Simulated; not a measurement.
**SiC: single-point calculation**

- system: SiC (4 atoms in the cell)
- method: DFT, b3pw, plane waves, PAW

The structure was built on a prototype by a generator. The geometry comes from this level: r2SCAN.

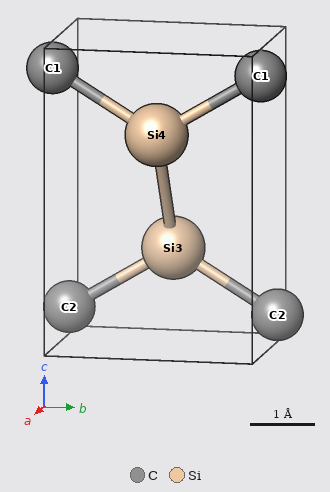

Figure 1. The structure as given in the input (ball-and-stick view of the cell of the calculation, seen slightly off an axis; atoms are numbered from 1 in the order of the input).

The input
```yaml
crystal:
  lattice:
    - [2.5765145466, 0.0, 0.0]
    - [0.0, 3.3574656253, 0.0]
    - [0.0, 0.0, 4.9411647832]
  atoms:
    - { symbol: C, position: [0.75, 0.0, 0.9125510269] }
    - { symbol: C, position: [0.25, 0.0, 0.0874489731] }
    - { symbol: Si, position: [0.25, 0.5, 0.2924326166] }
    - { symbol: Si, position: [0.75, 0.5, 0.7075673834] }
kpoints:
  mp_grid: { grid: [6, 6, 4] }
hamiltonian:
  xc: b3pw
scf:
  occupations: { method: fermi_dirac, width: 0.02 }
  n_extra_bands: 5
output:
  forces: true
  stress: true
  eigenvalues: true
```

Launched with:
```bash
dft run input.yaml --threads 4 --pin off --max-ram 3686MiB --backend cpu --events-out ev --progress --plain --runs-dir out
```

The program's output
```
Error: YAML parse error: error: line 14 column 7: hamiltonian.xc: unknown variant `b3pw`, expected one of `lda`, `lda-pw`, `pw92`, `pbe`, `pbesol`, `rpbe`, `revpbe`, `blyp`, `pbe0`, `revpbe0`, `b3lyp`, `b3lyp5`, `hse06`, `wpbeh`, `hiss`, `lc_wpbe`, `cam_b3lyp`, `hf`, `r2scan`, `r2scanh`, `r2scan0`, `r2scan50`
  --> <input>:14:7
   |
12 |   mp_grid: { grid: [6, 6, 4] }
13 | hamiltonian:
14 |   xc: b3pw
   |       ^ hamiltonian.xc: unknown variant `b3pw`, expected one of `lda`, `lda-pw`, `pw92`, `pbe`, `pbesol`, `rpbe`, `revpbe`, `blyp`, `pbe0`, `revpbe0`, `b3lyp`, `b3lyp5`, `hse06`, `wpbeh`, `hiss`, `lc_wpbe`, `cam_b3lyp`, `hf`, `r2scan`, `r2scanh`, `r2scan0`, `r2scan50`
15 | scf:
16 |   occupations: { method: fermi_dirac, width: 0.02 }
   |
```

What the run reported

| quantity | value |
| --- | --- |
| outcome | refused by the program |
| space group (tolerance 0.01 Å) | Pmma (51) |
| hardware | 4 CPU threads, shared host |

Some settings of this run were drawn to be unusual or wrong. The program refused the input: “YAML parse error: error: line 14 column 7: hamiltonian.xc: unknown variant `b3pw`, expected one of `lda`, `lda-pw`, `pw92`, `pbe`, `pbesol`, `rpbe`, `revpbe`, `blyp`, `pbe0`, `revpbe0`, `b3lyp`, `b3lyp5`, `hse06`, `wpbeh`, `hiss`, `lc_wpbe`, `cam_b3lyp`, `hf`, `r2scan`, `r2scanh`, `r2scan0`, `r2scan50` --> …”

The run behind this (4 atoms in its input) lasted 0.01 s of wall time on 4 threads (processor not recorded). The program was a development build.
